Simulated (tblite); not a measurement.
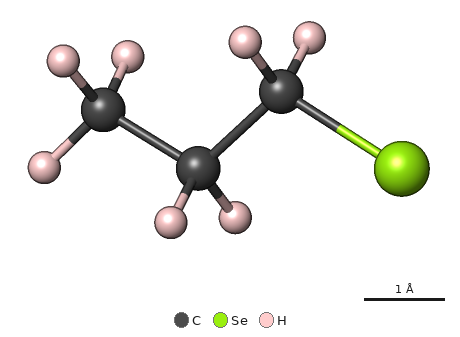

This is the input geometry for a relaxation of C$_{3}$H$_{7}$Se (multiplicity 2). Style: ball-and-stick. Shown at a tilt.

All numbers below come from tblite 0.8.0, GFN2-xTB geometry optimisation, gas phase.

```xyz
11

C    -1.3383   -0.0603   -0.0639
C     0.0867   -0.5588   -0.1237
C     1.0918    0.5553    0.1914
Se    2.9049   -0.1134    0.1060
H    -1.5023    0.7422   -0.8094
H    -1.5859    0.3388    0.9453
H    -2.0422   -0.8903   -0.2898
H     0.3015   -0.9710   -1.1215
H     0.2209   -1.3817    0.6326
H     0.9733    1.3732   -0.5547
H     0.8949    0.9687    1.2015
```

Where does the relaxation end?

Answer. The energy falls by 0.071 eV in 24 geometry steps. The largest move after the best rigid fit is that of Se4, 0.059 Å. By element the largest moves are Se 0.059 Å, H 0.029 Å, C 0.026 Å. Among the contacts that change: C2–H9 1.126 → 1.092 Å, C3–Se4 1.934 → 1.964 Å, C1–H5 1.108 → 1.088 Å, C2–C3 1.533 → 1.519 Å. Bond angles that change, for instance: Se4–C3–H11 109.6° → 106.6°, Se4–C3–H10 108.9° → 106.6°, C2–C3–H10 109.0° → 111.1°.

Final geometry:

```xyz
11

C    -1.3493   -0.0575   -0.0634
C     0.0837   -0.5725   -0.1177
C     1.0695    0.5437    0.1840
Se    2.9356   -0.0658    0.1224
H    -1.5002    0.7355   -0.7927
H    -1.5783    0.3378    0.9239
H    -2.0461   -0.8630   -0.2816
H     0.2898   -0.9819   -1.1092
H     0.2126   -1.3780    0.6087
H     0.9813    1.3524   -0.5434
H     0.9068    0.9520    1.1828
```

After the run, drawn alike:

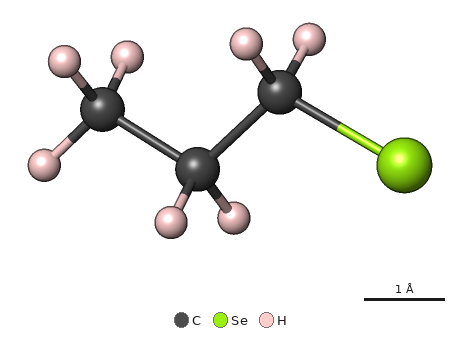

Time and hardware: the GFN2-xTB geometry optimisation behind this (11 atoms in its input) took 0.08 s (wall time) on one thread of Arm Neoverse V2, with a peak memory of 0.17 GiB. The host was shared with other jobs, which can slow a run.
